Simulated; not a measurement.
CH$_{6}$Si···NH$_{3}$

```xyz
12

Si    0.3847    0.0491    0.1555
C     0.4257   -0.0047    2.0435
H    -0.6079    0.0726    2.4349
H     0.8685   -0.9537    2.4064
H     1.0195    0.8362    2.4541
H     1.7746   -0.0541   -0.4148
H    -0.2237    1.3365   -0.3343
H    -0.4265   -1.0944   -0.3963
N    -3.1489    0.3683    1.0351
H    -2.7095   -0.2471    0.3374
H    -2.6223    1.2508    0.9920
H    -2.9281   -0.0460    1.9504
```

These are results of RKS PBE-D4/def2-SVP, not measurements.

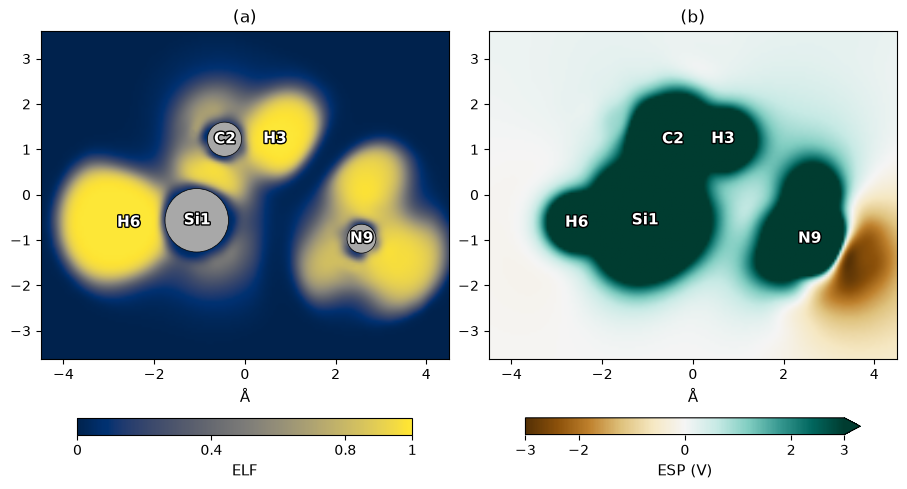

Figure 1. (a) electron localisation function; (b) molecular electrostatic potential on the plane of atoms C2, Si1 and H6. Grey discs cover the atomic cores in the ELF map.

Interpret the plot.

- The section cuts through Si, C, H and N sites.
- C–Si (1.89 Å): the ELF peaks at about 0.95 between the atoms, as expected for a shared electron pair.
- C–H (1.11 Å): the ELF climbs to about 1 towards the hydrogen, as it does in any bond to H; a covalent bond by its length.
- Si–H (1.51 Å): the ELF climbs to about 1 towards the hydrogen.
- The ELF also peaks beside N9, away from the bonds: lone-pair regions.
- Outside the dense part of the complex the potential is most negative (−2.8 V) near N9.

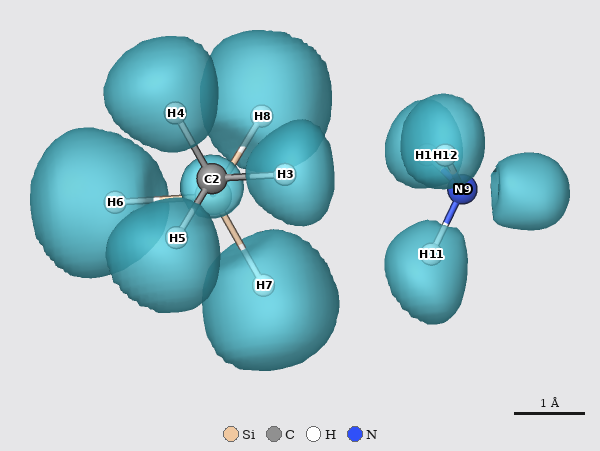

Figure 2. Isosurface of the electron localisation function at 0.9 (cyan), seen from one side. Only the valence region is drawn (cores and ρ < 0.01 e/Å³ removed).

Identify the bonds, lone pairs and shells in this picture.

The surface consists of one region between bonded C–Si atoms (shared pairs), nine regions around hydrogen nuclei and one lobe on N, pointing away from the bonds (lone pairs).


Si1···H10 (3.11 Å): the ELF dips to about 0 between them: a non-bonded, intermolecular contact.

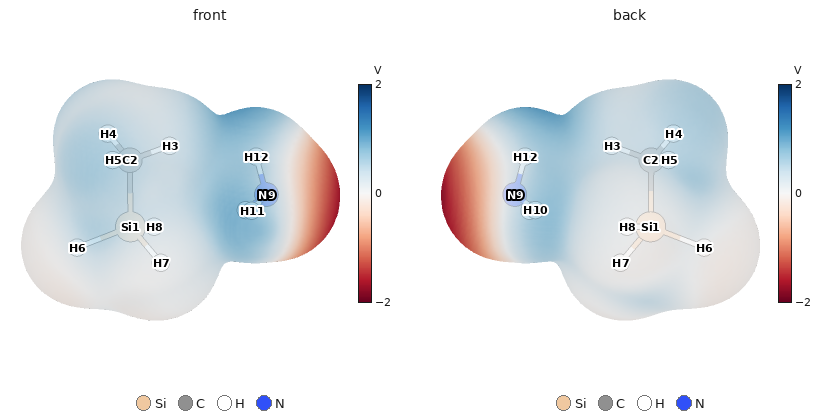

Figure 3. The molecular electrostatic potential painted on the density surface at 0.001 e/bohr³, seen from the front and from behind; red is negative and blue positive.

Where is the surface potential most negative and most positive?

The most negative region (about −1.7 V) lies over N9, the most positive (about +1.0 V) over H12. N9 is a likely acceptor of a hydrogen bond.

Run time: the PBE-D4/def2-SVP relaxation behind this (12 atoms in its input) needed 21 s of wall time on 2 threads of Arm Neoverse V1, with a peak memory of 0.12 GiB. Command: `dft run input.yaml --threads 2 --pin off --max-ram 3072MiB --backend cpu --events-out ev --progress --plain --runs-dir out`. The host was shared with other jobs. The program was a development build.
